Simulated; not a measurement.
SiNH5O and related structures: several calculations on one system

**1. Relaxation**

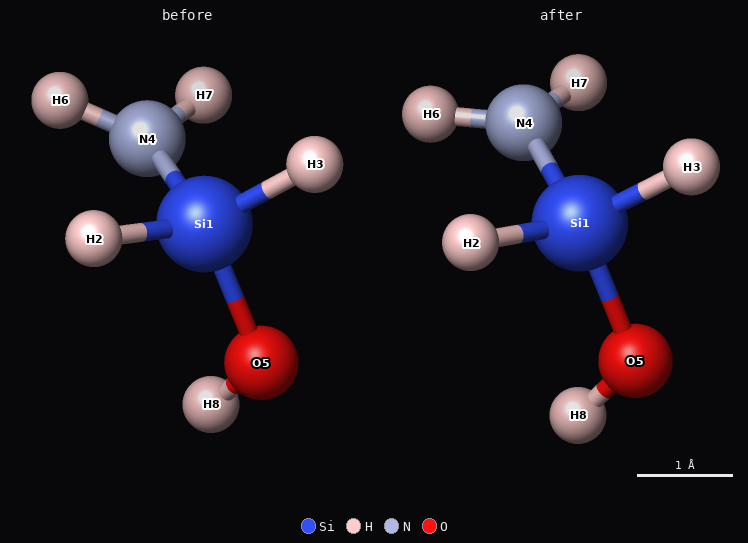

The structure of SiNH5O before (left) and after (right) a relaxation, at one scale.

Style: ball-and-stick. Shown from a free direction.

It is one of the separated products of a reaction.

The calculation used RKS PBE0-D4/def2-TZVP. Settings: force threshold 0.005 eV/Å; at most 200 steps.

> Summarise the run.

The largest move after the best rigid fit is that of H6, 0.20 Å. By element the largest moves are H 0.20 Å, N 0.19 Å, O 0.06 Å, Si 0.04 Å. Some distances before and after: Si1–O5 1.658 → 1.649 Å, Si1–N4 1.712 → 1.705 Å. Among the angles between lasting bonds that change: N4–Si1–O5 110.7° → 116.4°, H3–Si1–N4 113.8° → 110.3°, Si1–O5–H8 114.5° → 117.3°. The energy falls by 0.011 eV in 20 accepted moves (23 points after the start). Largest force component: 0.49 eV/Å at the start, 0.0047 eV/Å at the end. The line search rejected the trial steps at points 9, 17, 19 of the run, counted from 0. The forces were under the threshold at step 21 (counted from 0), but the run went on from there.

**2. Relaxation**

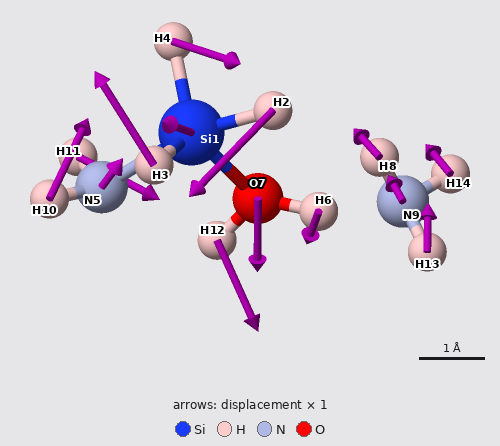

This is a relaxation of SiN2H10O (started from a transition state, displaced along its imaginary mode). The starting structure is drawn; purple arrows show the displacements, at their true length. The two geometries are superimposed by the best rigid fit.

Style: ball-and-stick. Shown from a free direction.

Level of theory: RKS PBE0-D4/def2-TZVP. (force threshold 0.005 eV/Å; at most 200 steps)

> Which element moves most?

Hydrogen: up to 2.12 Å, against 1.36 Å for oxygen.

> What did the optimiser do to the structure, and how much energy did it gain?

The atom that moves furthest after the best rigid fit is H2 (2.12 Å). Largest moves by element: H 2.12 Å, O 1.36 Å, Si 0.93 Å, N 0.60 Å. Some distances before and after: Si1–O7 1.849 → 3.853 Å, H6–N9 1.464 → 1.863 Å, Si1–N5 1.870 → 1.705 Å, Si1–H2 1.435 → 1.488 Å. Bonds break, among them: Si1–O7 (1.85 → 3.85 Å). Among the angles between lasting bonds that change: H2–Si1–N5 164.8° → 109.4°, H3–Si1–N5 89.8° → 109.5°, H6–O7–H12 125.5° → 106.1°. The energy falls by 120.9 kJ/mol in 48 accepted moves (50 points after the start). The largest force component goes from 2.2 to 0.002 eV/Å. The line search rejected the trial steps at points 13, 34 of the run, counted from 0.

**3. Reaction**

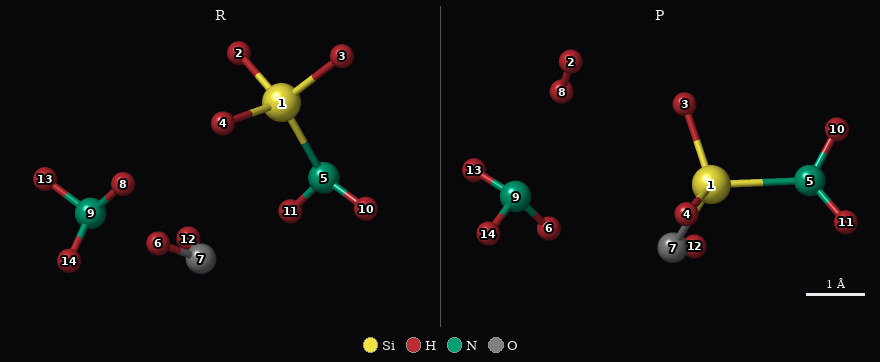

Reactant (R) and product (P) of one elementary step of SiN2H10O. Style: ball-and-stick. Shown from a free direction.

Stationary points at PBE0-D4/def2-TZVP, single-point energies with CCSD(T)/CBS, PBE-D4, BLYP-D4, BHLYP-D4 (def2-TZVPP where no basis is named). The energies are electronic, without zero-point or thermal terms, and both ends are the minima reached downhill from the saddle, with any fragments still in contact. CCSD(T)/CBS stands for a frozen-core estimate: MP2 correlation extrapolated from def2-TZVPP and def2-QZVPP, CCSD(T) minus MP2 from the smaller set.

R:
```xyz
14

Si   -0.4743   -0.4405   -1.8379
H     0.9660   -0.8130   -1.8613
H    -1.0871   -0.6761   -3.1717
H    -1.1262   -1.4273   -0.9062
N    -0.6256    1.2065   -1.4249
H     0.7288    0.7087    1.4558
O     0.8323    1.6322    1.1358
H    -0.2779   -1.3887    1.0920
N     0.2670   -1.0466    1.8772
H    -1.4943    1.6870   -1.5922
H    -0.1613    1.5399   -0.5825
H     1.7763    1.7917    1.0846
H     1.0116   -1.7134    2.0396
H    -0.3351   -1.0607    2.6916
```

P:
```xyz
14

Si   -0.3220    0.7496   -0.6900
H    -0.4398   -3.2281   -0.5254
H     0.6548   -0.1775   -1.3120
H    -1.4715    0.0425   -0.0842
N    -0.7582    1.8240   -1.9499
H     0.7963   -0.1905    1.8695
O     0.3266    1.5813    0.5898
H    -0.1755   -2.7301   -0.0303
N     0.7314   -1.2028    1.8728
H    -0.4596    1.6557   -2.8949
H    -1.5649    2.4236   -1.9093
H     0.9242    2.2896    0.3425
H     1.6480   -1.5711    2.0939
H     0.1103   -1.4663    2.6275
```

**What is the transition state like, and how high is the barrier?**

Counted by bonded pieces, R holds H₂O + NH₃ + SiH₅N and P holds H₂ + NH₃ + SiH₅NO. From R over the saddle to P, bonds form: Si1–O7 (3.85 → 1.78 → 1.66 Å), H2–H8 (3.26 → 1.49 → 0.75 Å), H6–N9 (1.86 → 1.16 → 1.01 Å). Bonds break: Si1–H2 (1.49 → 1.65 → 3.98 Å), H6–O7 (0.98 → 1.33 → 2.24 Å), H8–N9 (1.02 → 1.06 → 2.60 Å). The saddle has one imaginary mode, 409i cm⁻¹. With CCSD(T)/CBS the barrier is 30.4 kcal/mol from R and 42.8 kcal/mol from P, and P lies 12.4 kcal/mol below R.

```tsv
level	barrier from R (kcal/mol)	barrier from P (kcal/mol)	P less R (kcal/mol)
CCSD(T)/CBS	30.4	42.8	−12.4
PBE-D4	23.9	32.6	−8.6
BLYP-D4	28.7	39.7	−10.9
BHLYP-D4	32.9	44.8	−11.9
```

Against CCSD(T)/CBS, BLYP-D4 comes closest on the barrier from R (−1.7 kcal/mol) and PBE-D4 misses most (−6.5 kcal/mol).

Saddle geometry:

```xyz
14

Si   -0.5357    0.0573   -0.9666
H    -0.4081   -1.4089   -0.2298
H     0.3058   -0.4916   -2.0867
H    -2.0224   -0.1269   -1.0217
N    -0.4042    1.7657   -1.5769
H     0.6300   -0.2048    1.4285
O     0.1198    0.6739    0.5715
H     0.3112   -1.7241    1.0330
N     0.8145   -1.2741    1.8514
H    -0.1427    1.8290   -2.5503
H    -1.2105    2.3604   -1.4349
H     0.4124    1.5709    0.3624
H     1.7853   -1.5585    1.8933
H     0.3447   -1.4685    2.7269
```

The saddle point in the same view, with dashed sticks for the bonds that form or break:

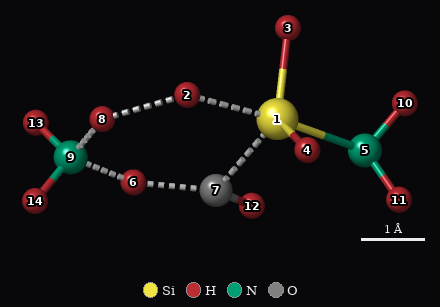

Wall time of the runs, where recorded: PBE-D4/def2-TZVPP (3 runs, 14 atoms), 0.85 to 1.1 s each; BLYP-D4/def2-TZVPP (3 runs, 14 atoms), 0.9 to 1.1 s each; BHLYP-D4/def2-TZVPP (3 runs, 14 atoms), 1.1 to 1.2 s each; PBE0-D4/def2-TZVP relaxation (8 atoms), 12 s; PBE0-D4/def2-TZVP (14 atoms), 57 s; PBE0-D4/def2-TZVP vibrational analysis (3 runs, 14 atoms), 62 to 73 s each. They ran on 8 threads of Arm Neoverse V2. Launch command: `dft run in.yaml --threads 8 --pin off --events-out ev --progress --plain --max-ram 19148MiB`. The times give a sense of scale, and aren't a controlled comparison. The hosts were shared, so the times are rough. The program was a development build.
